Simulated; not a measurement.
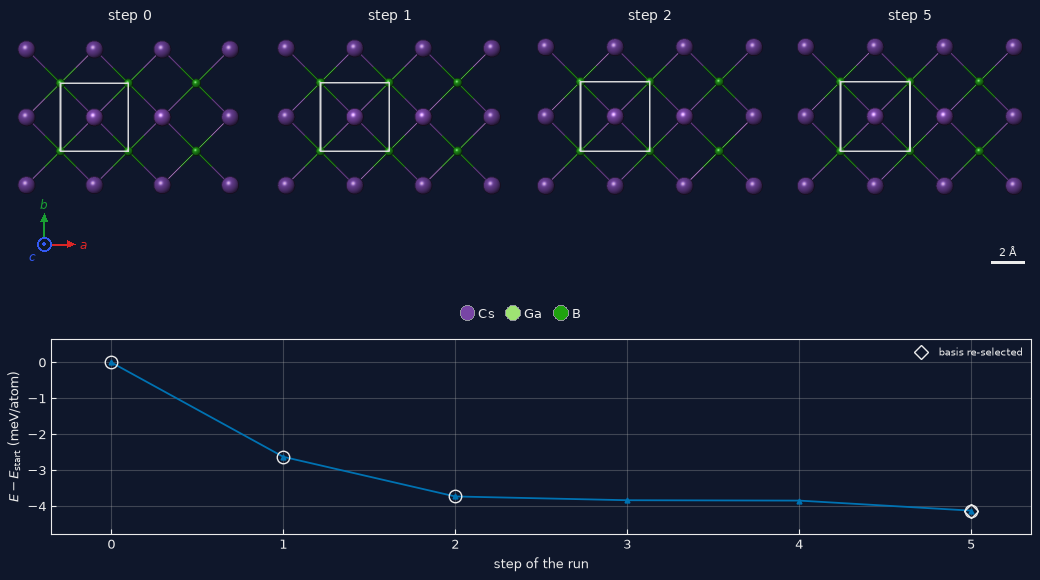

Frames of a relaxation of a crystal of CsGaB (a generated structure, set up in P4/mmm), marked on the history of the run. The picture is a ball-and-stick view of the cell of the calculation, repeated 2 × 1 × 1 with one cell outlined, seen along the c axis.

Theory: DFT PBE, scalar-relativistic, plane waves, PAW.

Input file:
```yaml
crystal:
  lattice:
    - [4.1278370243, 0.0, 0.0]
    - [0.0, 4.1278370243, 0.0]
    - [0.0, 0.0, 6.9698577464]
  atoms:
    - { symbol: Cs, position: [0.5, 0.5, 0.5] }
    - { symbol: Ga, position: [0.5, 0.5, 0.0] }
    - { symbol: B, position: [0.0, 0.0, 0.5] }
basis:
  ecutwfc: 420
kpoints:
  mp_grid: { grid: [12, 12, 8] }
hamiltonian:
  xc: pbe
scf:
  occupations: { method: gaussian, width: 0.1 }
output:
  forces: true
  stress: true
  eigenvalues: true
  write_density: true
  write_potential: true
  elf: true
  volumetric_format: npy
relax:
  adjacent_minimum: "off"
  f_tol: 0.01
  max_steps: 80
  cell: { stress_tol: 0.05 }
```

Launched with:
```bash
dft run input.yaml --threads 1 --pin off --max-ram 2048MiB --backend cpu --events-out ev --progress --plain --runs-dir out
```

Question: What happens along the run?

Answer: The atoms keep their places relative to the cell (all moves are under 0.005 Å). Cell: a = b 4.128 → 4.226 Å (+2.4 %), c 6.970 → 7.058 Å (+1.3 %). Volume +6.1 %. Some distances before and after: Cs1–B3 2.919 → 2.988 Å, Cs1–Ga2 3.485 → 3.529 Å. The space group stays P4/mmm (No. 123). After 4 accepted moves (5 points after the start) the energy has fallen by 4.1 meV per atom. All forces vanish by symmetry, so only the cell relaxes. Pressure: 0.50 GPa at the start and 0.01 GPa at the end. At 1 point the geometry stayed and the basis and grid were re-selected for the new cell (energy shift of 0.3 meV per atom at most each time). Cost: 100 s on 1 thread of Arm Neoverse V2 (shared host), peak memory 0.57 GiB. Energy changes below include the shifts from bases selected anew. From step 0 to 1: volume +2.2 %, energy −2.6 meV per atom. From step 1 to 2: volume +2.7 %, energy −1.1 meV per atom. From step 2 to 5: volume +1.1 %, energy −0.4 meV per atom.

| step | E − E(0), meV/atom | pressure, GPa | volume, Å³/atom | note |
| --- | --- | --- | --- | --- |
| 0 | 0.00 | 0.50 | 39.587 |  |
| 1 | -2.63 | 0.29 | 40.467 |  |
| 2 | -3.73 | 0.06 | 41.566 |  |
| 3 | -3.83 | 0.03 | 41.812 |  |
| 4 | -3.84 | 0.00 | 42.007 |  |
| 5 | -4.12 | 0.01 | 42.007 | same geometry, new basis |
